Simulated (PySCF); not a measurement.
# Core-level calculation of C4H2F4

System: C4H2F4.
Method: delta-SCF UKS SCAN, pcX-2 on the ionised atom, pcseg-1 elsewhere, non-relativistic (PySCF 2.14.0).

It belongs to a series of runs on one base structure; here: no relativity. Figures and captions count atoms from 1; the log counts them from 0 in places.

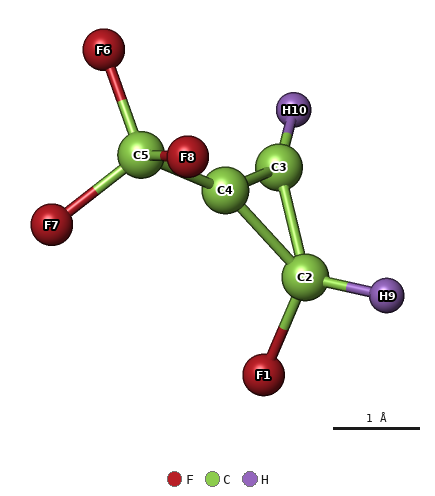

Fig. 1: The structure (ball-and-stick view, seen at a tilt; atoms are numbered from 1 in the order of the input).

Input file:
```
{"job": {"kind": "xps", "x2c": false}, "charge": 0, "multiplicity": 1}
F     -2.000829    -0.816999     0.957768
C     -1.345445    -0.409606    -0.167750
C     -0.920659     0.996763    -0.275692
C      0.017073     0.116919    -0.049138
C      1.454809    -0.164172     0.185907
F      2.187001     0.940133     0.059006
F      1.649106    -0.654280     1.408307
F      1.906246    -1.059643    -0.692560
H     -1.685391    -1.004971    -1.026208
H     -1.210627     2.035170    -0.420009
```

The first line tells a small driver script what to run in PySCF; the rest is the geometry in Å.

Launch command:
```bash
OMP_NUM_THREADS=1 python <driver script> task.json out
```

Output:
```
ground state, core basis on atom 0 (F), 153 functions
  cycle   1  E = -552.56305048  |g| = 9.35e-01
  cycle   2  E = -552.26568737  |g| = 1.67e+00
  cycle   3  E = -552.69863070  |g| = 1.76e-01
  cycle   4  E = -552.70414409  |g| = 9.19e-02
  cycle   5  E = -552.70597833  |g| = 3.15e-02
  cycle   6  E = -552.70621293  |g| = 8.68e-03
  cycle   7  E = -552.70622480  |g| = 3.66e-03
  cycle   8  E = -552.70622840  |g| = 8.61e-04
  cycle   9  E = -552.70622610  |g| = 2.45e-04
  E(ground) = -552.70368589 Eh
hole in F 1s of atom 0
  cycle   1  E = -526.37944587  |g| = 2.57e+00
[... 93 cycles left out ...]
  cycle   2  E = -525.15150252  |g| = 2.60e+00
  cycle   3  E = -526.69488342  |g| = 1.06e+00
  cycle   4  E = -527.10905748  |g| = 4.99e-01
  cycle   5  E = -527.17815279  |g| = 2.33e-01
  cycle   6  E = -527.20286107  |g| = 8.33e-02
  cycle   7  E = -527.20584920  |g| = 2.90e-02
  cycle   8  E = -527.20619152  |g| = 7.22e-03
  cycle   9  E = -527.20621277  |g| = 3.28e-03
  cycle  10  E = -527.20621655  |g| = 9.31e-04
  cycle  11  E = -527.20621750  |g| = 4.50e-04
  E(ion) = -527.21060008 Eh   <S^2> = 0.7572   hole on atom = 1.000   binding energy = 693.664 eV
```

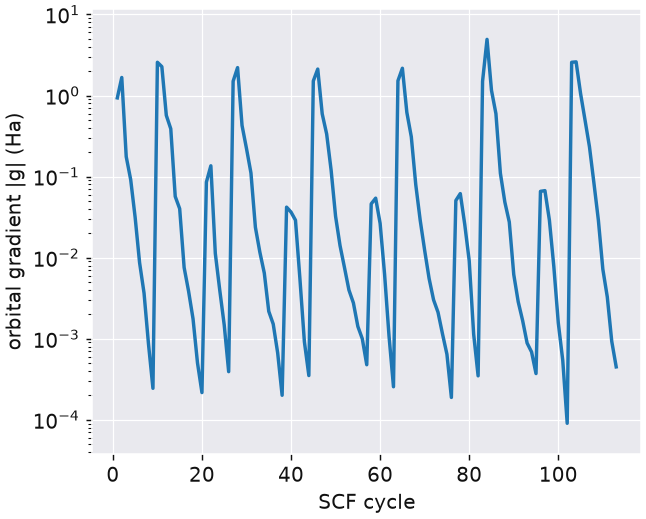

Fig. 2: Convergence of the self-consistent field: orbital gradient |g| against the SCF cycle. All cycles printed in the log are drawn one after another.

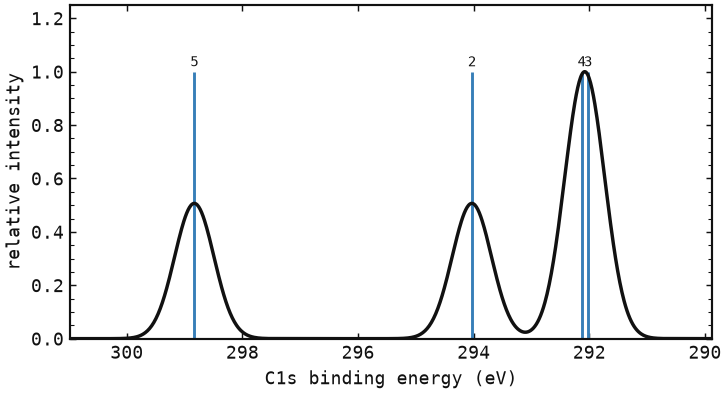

Fig. 3: C1s binding energies by ΔSCF of the atoms computed, labelled by atom number, with a Gaussian envelope of 0.8 eV full width. They run from 292.02 eV (atom 3) to 298.83 eV (atom 5).

Results in brief:

```json
{"quantity": "outcome", "value": "converged"}
{"quantity": "hardware", "value": "1 CPU thread, shared host"}
{"quantity": "wall time", "value": "33 s"}
{"quantity": "peak memory", "value": "0.57 GiB"}
```

Hardware used: one thread of Arm Neoverse V2. The machine was shared with other jobs.
